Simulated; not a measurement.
SiClOF: single-point calculation

SiClOF, computed with MP2/def2-SVP, RHF.

The geometry was optimised with B3LYP/def2-SVP.

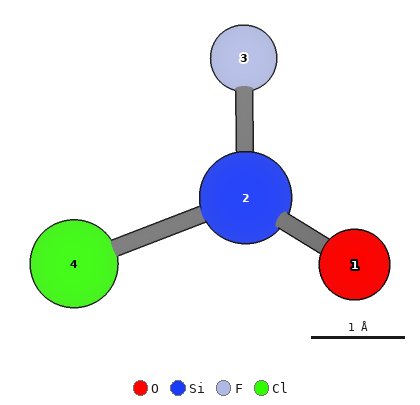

The structure (ball-and-stick view, seen at a tilt; atoms are numbered from 1 in the order of the input). Bond lengths as drawn: Cl–Si 2.03 Å, F–Si 1.60 Å and O–Si 1.52 Å.

### Summary

- outcome: converged
- total energy: −923.038898 hartree
- SCF energy: −922.444117 hartree
- MP2 energy: −923.038898 hartree
- correlation energy: −0.594781 hartree
- basis functions: 64
- SCF solution under orbital rotations: stable
- hardware: 1 thread of Arm Neoverse V1, 24 GiB of memory available, shared host
- wall time: 0.59 s
- peak memory: 0.095 GiB

### Input file
```yaml
crystal:
  periodic: [false, false, false]
  atoms:
    - {symbol: O, position_ang: [-0.167308, -0.206152, 1.698182]}
    - {symbol: Si, position_ang: [0.141411, 0.268278, 0.286571]}
    - {symbol: F, position_ang: [1.491913, 0.006049, -0.533111]}
    - {symbol: Cl, position_ang: [-1.041516, 1.351425, -0.950343]}
basis:
  gaussian:
    orbitals: def2-SVP
correlation:
  method: mp2
  frozen_orbitals: {Cl: 5, F: 1, O: 1, Si: 5}
```

Launched with:
```bash
dft run job.yaml --threads 1 --pin off --max-ram 3480MiB --events-out events.jsonl --progress --plain --runs-dir runs
```

### The program's output
```
Functional definition: HF
  name "HF"
  exchange = exact_x
  correlation = 0
579 factors; integrals over basis functions are off by at most 6.8e-4 eV
mean field evaluation 1: about -25096.3435 eV, gradient 4.8e1 eV
mean field evaluation 2: about -25096.4128 eV, gradient 4.8e1 eV
mean field evaluation 4: about -25100.9362 eV, gradient 3.7e0 eV
mean field evaluation 8: about -25100.9820 eV, gradient 3.5e-1 eV
mean field evaluation 16: about -25100.9832 eV, gradient 1.4e-6 eV
mean field -25100.98315275 eV, -922.4441168061 hartree, gradient 1.4e-6 eV, S^2 0.000000; 0 other end points of the search recorded, 0 dependent functions left out
12 core orbitals not correlated: weight in the atoms' cores, before any rotation towards them, 1.000 or more for the frozen orbitals, at most 0.000 for the correlated occupied ones
reference -25100.98315275 eV, -922.4441168061 hartree; 12, 12 occupied and 40, 40 virtual orbitals, 579 factors
second order -16.18480826 eV of doubles, -0.00000000 eV of singles
Total energy: -25117.16796101 eV, -923.0388975393 hartree
```
